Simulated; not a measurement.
Input

```
crystal:
  periodic: [false, false, false]
  atoms:
    - {symbol: C, position_ang: [0.680879, 0.831005, -0.124690]}
    - {symbol: C, position_ang: [-0.158676, 0.230238, -0.944522]}
    - {symbol: F, position_ang: [-0.735571, 3.466867, -1.012179]}
    - {symbol: Ga, position_ang: [0.526630, 2.767136, 0.002589]}
    - {symbol: O, position_ang: [-0.931811, -0.227460, -1.686500]}
    - {symbol: H, position_ang: [1.423477, 0.279165, 0.453270]}
basis:
  gaussian:
    orbitals: def2-TZVPD
magnetization:
  spin_polarized: true
  initial_magnetization: 1
hamiltonian:
  xc: {name: PBE0}
output: {forces: true, orbitals: {seedname: orbitals}}
```

Launched as:

```sh
dft run input.yaml --threads 2 --pin off --max-ram 4350MiB --events-out events.jsonl --progress --plain --runs-dir runs
```

Geometry: r2SCAN-D4/def2-SVP.

Level of theory: isolated molecule in a Gaussian basis; Kohn-Sham density functional theory, functional PBE0.

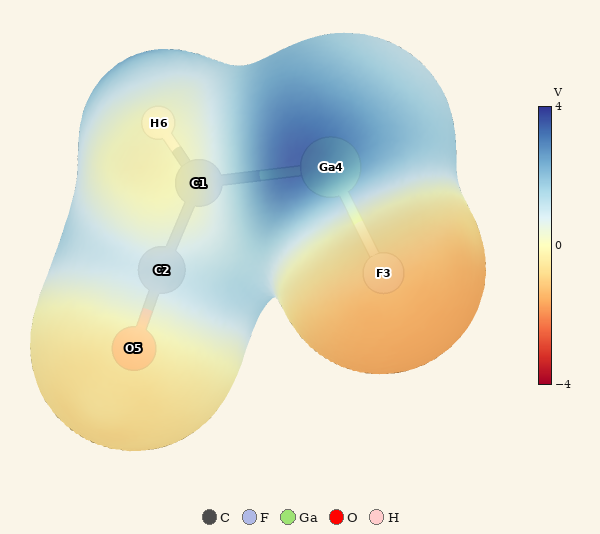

C₂HFGaO (doublet). The molecular electrostatic potential painted on the density surface at 0.004 e/bohr³, seen at a tilt; red is negative and blue positive.

Which sites attract a positive test charge, and which a negative one?

A positive charge is drawn to the negative regions and a negative charge to the positive ones. The most negative region (about −1.6 V, or −37 kcal/mol for a unit charge) lies over F3, the most positive (about +3.4 V, or +78 kcal/mol for a unit charge) over Ga4.

Run time: the run behind this (6 atoms in its input) took 12 s of wall time on 2 threads of Arm Neoverse V1. The host was shared with other jobs. The program was a development build.
